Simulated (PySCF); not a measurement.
# C3H6O2 (1,3-dioxolane) at 6 levels

Aim: a comparison of 6 runs (B3LYP/def2-SVP, BLYP/def2-SVP, M06-2X/def2-SVP, PBE/def2-SVP, PBE0/def2-SVP, r2SCAN/def2-SVP) of C3H6O2 (1,3-dioxolane). 

Program for the calculation: PySCF 2.14.0.

2 further runs of the same task are left out: 2 set aside as unsound or not needed.

**1. The structure to begin with**

C3H6O2 has 11 atoms, charge 0, and is taken as a singlet. As SMILES, `C1COCO1`. The coordinates come from a GFN2-xTB relaxation. This is one conformer, not always the lowest.

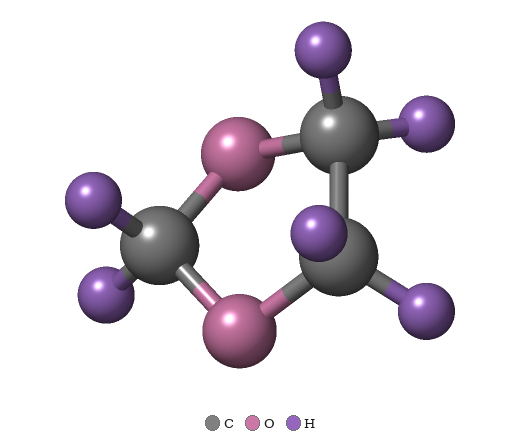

The structure, seen from a chosen angle (carbon grey, oxygen pink, hydrogen purple).

**2. A single-point energy at B3LYP/def2-SVP (run 1)**

File input.py:

```python
from pyscf import gto, dft

mol = gto.M(
    atom='''
C    0.033370   0.991180  -0.433370
C   -0.038700  -0.456680  -0.975030
O   -0.440290  -1.223740   0.141860
C   -0.070400  -0.473770   1.260800
O   -0.297150   0.866430   0.935990
H    1.041450   1.407940  -0.549470
H   -0.693750   1.660140  -0.895590
H   -0.783400  -0.588330  -1.760320
H    0.941780  -0.790340  -1.337880
H    1.000370  -0.638190   1.501020
H   -0.693270  -0.754640   2.111990
''',
    max_memory=1860,
    basis='def2-svp',
    verbose=3,
)

calc0 = dft.RKS(mol)
calc0.xc = 'b3lyp'
calc0.grids.level = 5
calc0.conv_tol = 1e-10
calc0.kernel()
if not calc0.converged:
    calc0 = calc0.newton().run(calc0.mo_coeff, calc0.mo_occ)

etot = calc0.e_tot
print('E = %.10f Eh' % etot)
```

On the command line:

```
$ OMP_NUM_THREADS=1 python input.py
```

The program printed:

```text
converged SCF energy = -268.143462845167
E = -268.1434628452 Eh
```

It took 36 s on 1 thread of Intel Xeon at 2.70GHz, shared host; peak memory 0.52 GiB.

**3. A single-point energy at BLYP/def2-SVP (run 2)**

File input.py:

```python
from pyscf import gto, dft

mol = gto.M(
    atom=[
    ('C', (0.033370, 0.991180, -0.433370)),
    ('C', (-0.038700, -0.456680, -0.975030)),
    ('O', (-0.440290, -1.223740, 0.141860)),
    ('C', (-0.070400, -0.473770, 1.260800)),
    ('O', (-0.297150, 0.866430, 0.935990)),
    ('H', (1.041450, 1.407940, -0.549470)),
    ('H', (-0.693750, 1.660140, -0.895590)),
    ('H', (-0.783400, -0.588330, -1.760320)),
    ('H', (0.941780, -0.790340, -1.337880)),
    ('H', (1.000370, -0.638190, 1.501020)),
    ('H', (-0.693270, -0.754640, 2.111990)),
],
    spin=0,
    verbose=3,
    basis='def2-svp',
    max_memory=1860,
)

mf = dft.RKS(mol)
mf.xc = 'blyp'
mf.grids.level = 5
mf.conv_tol = 1e-10
mf.kernel()
if not mf.converged:
    mf = mf.newton().run(mf.mo_coeff, mf.mo_occ)

e_final = mf.e_tot
print('Final energy', e_final)
```

On the command line:

```
$ OMP_NUM_THREADS=1 python input.py
```

The program printed:

```text
converged SCF energy = -268.046894762427
Final energy -268.0468947624265
```

It took 27 s on 1 thread of Intel Xeon at 2.70GHz, shared host; peak memory 0.52 GiB.

**4. The energy at M06-2X/def2-SVP (run 3)**

File input.py:

```python
from pyscf import gto, dft

mol = gto.M(
    atom='''
C    0.033370   0.991180  -0.433370
C   -0.038700  -0.456680  -0.975030
O   -0.440290  -1.223740   0.141860
C   -0.070400  -0.473770   1.260800
O   -0.297150   0.866430   0.935990
H    1.041450   1.407940  -0.549470
H   -0.693750   1.660140  -0.895590
H   -0.783400  -0.588330  -1.760320
H    0.941780  -0.790340  -1.337880
H    1.000370  -0.638190   1.501020
H   -0.693270  -0.754640   2.111990
''',
    spin=0,
    max_memory=1860,
    basis='def2-svp',
    charge=0,
    verbose=3,
)

myscf = dft.RKS(mol)
myscf.xc = 'm06-2x'
myscf.grids.level = 5
myscf.conv_tol = 1e-10
myscf.kernel()
if not myscf.converged:
    myscf = myscf.newton().run(myscf.mo_coeff, myscf.mo_occ)

etot = myscf.e_tot
print('Final energy', etot)
```

On the command line:

```
$ OMP_NUM_THREADS=1 python input.py
```

The program printed:

```text
converged SCF energy = -268.024970704917
Final energy -268.0249707049169
```

Run time: 49 s. Hardware: 1 thread of Intel Xeon at 2.70GHz, shared host; peak memory 0.57 GiB.

Runs 4 to 5 aren't shown in full; the table further down has their settings and results.

**5. A single-point energy at r2SCAN/def2-SVP (run 6)**

File input.py:

```python
from pyscf import gto, dft

system = gto.Mole()
system.atom = '''
C        0.033370       0.991180      -0.433370
C       -0.038700      -0.456680      -0.975030
O       -0.440290      -1.223740       0.141860
C       -0.070400      -0.473770       1.260800
O       -0.297150       0.866430       0.935990
H        1.041450       1.407940      -0.549470
H       -0.693750       1.660140      -0.895590
H       -0.783400      -0.588330      -1.760320
H        0.941780      -0.790340      -1.337880
H        1.000370      -0.638190       1.501020
H       -0.693270      -0.754640       2.111990
'''
system.basis = 'def2-svp'
system.charge = 0
system.verbose = 4
system.spin = 0
system.max_memory = 1860
system.build()

ks = dft.RKS(system)
ks.xc = 'r2scan'
ks.conv_tol = 1e-10
ks.grids.level = 5
ks.kernel()
if not ks.converged:
    ks = ks.newton().run(ks.mo_coeff, ks.mo_occ)

e_tot = ks.e_tot
print('E(%s) = %.9f' % ('R2SCAN', e_tot))
```

On the command line:

```
$ OMP_NUM_THREADS=1 python input.py
```

The program printed:

```text
PySCF version 2.14.0

[... 84 lines left out ...]
converged SCF energy = -267.992807380198
E(R2SCAN) = -267.992807380
```

Wall time 53 s (1 thread of Intel Xeon at 2.70GHz, shared host); peak memory 0.57 GiB.

**6. Overview of the runs**

| run | level | energy (Eh) | dipole moment (D) | HOMO energy (eV) | LUMO energy (eV) | wall time |
| --- | --- | --- | --- | --- | --- | --- |
| 1 | B3LYP/def2-SVP | -268.143463 | 1.47 | -7.20 | 1.46 | 36 s |
| 2 | BLYP/def2-SVP | -268.046895 | 1.33 | -5.70 | 0.92 | 27 s |
| 3 | M06-2X/def2-SVP | -268.024971 | 1.56 | -9.07 | 2.57 | 49 s |
| 4 | PBE/def2-SVP | -267.827339 | 1.35 | -5.81 | 0.93 | 26 s |
| 5 | PBE0/def2-SVP | -267.846747 | 1.51 | -7.48 | 1.81 | 29 s |
| 6 | r2SCAN/def2-SVP | -267.992807 | 1.46 | -6.19 | 1.58 | 53 s |

**7. Summary of results**

| quantity | value |
| --- | --- |
| run 6: total energy | -267.99281 Eh |
| run 6: dipole moment | 1.46 D |
| run 6: HOMO energy | -6.19 eV |
| run 6: LUMO energy | 1.58 eV |
| run 6: HOMO–LUMO gap | 7.77 eV |

The dipole moment (its size) runs from 1.33 D (BLYP/def2-SVP) to 1.56 D (M06-2X/def2-SVP). The HOMO–LUMO gap runs from 6.62 eV (BLYP/def2-SVP) to 11.64 eV (M06-2X/def2-SVP). Totals of different functionals can't be ranked against each other. All runs together took 3.7 min, the longest 53 s.
